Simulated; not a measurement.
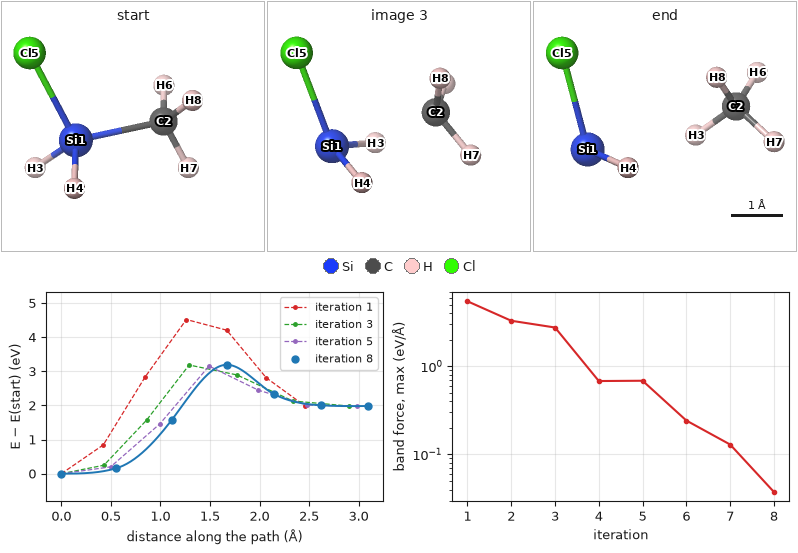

NEB run on CH5ClSi. Images are numbered from 0 (start) to 6 (end). The plot follows the band through its iterations. The picture is a ball-and-stick view, seen at a tilt.

Method: RKS PBE0-D4/def2-SVP. Settings: 5 movable images; climbing image.

### How did the profile develop, and is the result final?

The run is converged, with reservations. The band converged in 8 iterations. The largest component of the band force went from 5.5 to 0.038 eV/Å. The climbing image converged on the top of the path. Its curvatures weren't checked. The largest force component is 0.28 eV/Å at the start and 0.29 eV/Å at the end; unless such forces sit on atoms held in place, that end is no minimum, and the barrier measured from it can be far off. The first iteration put the highest image at 4.52 eV. The highest point, image 3, lies 3.19 eV above the start and 1.21 eV above the end; the end is at +1.98 eV relative to the start.

Time and hardware: the run behind this (8 atoms in its input) took 91 s of wall time on 2 threads of Arm Neoverse V1. Launch command: `dft run in.yaml --threads 2 --pin off --events-out ev --progress --plain --max-ram 4352MiB`. The host was shared, so the time is rough. The program was a development build.
